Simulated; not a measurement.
# Gate voltage at the highest density: 1T-SbSI bilayer, AA

A layer charged from two gates alike needs a voltage that grows with the carrier density; the slope is e over the total capacitance.

Set-up. Plane waves with PAW datasets (the program's set soft_2), PBE-D3(BJ); isolated slab, charged sheets 4 Å from the outer atoms behind model barriers, atoms held, Fermi-Dirac smearing of 0.02585 eV. The voltage is that of the gates (their mean) against the layer's Fermi level, from the uncharged case, which has a gap of 1.32 eV.

```
  run  added electrons (10¹³ per cm²)  gate voltage (V)
run 1                            0.50              0.80
run 2                            2.00              1.33
run 3                            6.00                 ?
```

Q: Estimate the withheld value from the rows shown.

Two rows fix a line: slope = (1.33 − 0.80) / (2.00 − 0.50) = 0.3533, intercept 0.6234. The capacitance is 1.602/0.3533 = 4.53 µF/cm², against 4.43 µF/cm² for plates 4 Å apart in vacuum on both sides; it is the larger, as where the added charge has its centre outside the outer atoms (not examined here). The intercept is mostly the shift of the Fermi level from inside the gap to the band edge. At 6.00 it gives 0.3533 × 6.00 + 0.6234 = 2.74 V, beyond the rows fitted. Rounding of the rows alone allows about ±0.032 V there; two rows can't show whether the line holds.

The run itself gives 2.51 V: a miss of −0.23 V, or 9.2 % of the value. The capacitance rises towards the highest density.

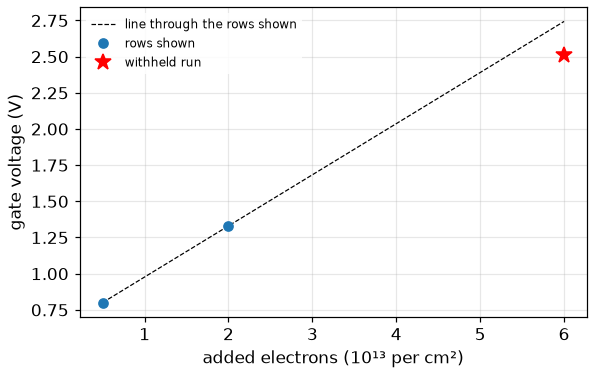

The fit and the withheld run.

**Limits.** The gates are model sheets, not atoms, and low densities sample few k-points. Spin-orbit coupling is left out, which changes the bands of elements this heavy.

Measured cost of this study's runs, whether or not they are used above (PBE-D3(BJ), SbSI, 6 atoms, cutoff 420 eV), all on 4 threads of Arm Neoverse V2, shared host:

| run | charge | k-mesh | wall time |
| --- | --- | --- | --- |
| cell relaxation | 0 | 12×12×1 | 2 min |
| SCF, bands and DOS | 0 | 42×42×1 | 3.9 min |
| SCF and bands | -0.00701 | 42×42×1 | 4.2 min |
| SCF and bands | +0.00701 | 42×42×1 | 4.5 min |
| SCF and bands | -0.028042 | 42×42×1 | 4.3 min |
| SCF and bands | +0.028042 | 42×42×1 | 4 min |
| SCF, bands and DOS | -0.084126 | 42×42×1 | 4 min |
| SCF, bands and DOS | +0.084126 | 42×42×1 | 4 min |
| relaxation of atoms | +0.084126 | 18×18×1 | 2.4 min |
| relaxation of atoms | -0.084126 | 18×18×1 | 2.7 min |

[Logs are printed without paths, hosts, clocks, repeated set-up lines and the standing remarks that a program may print on its own settings, such as how far it seeks lower states.]
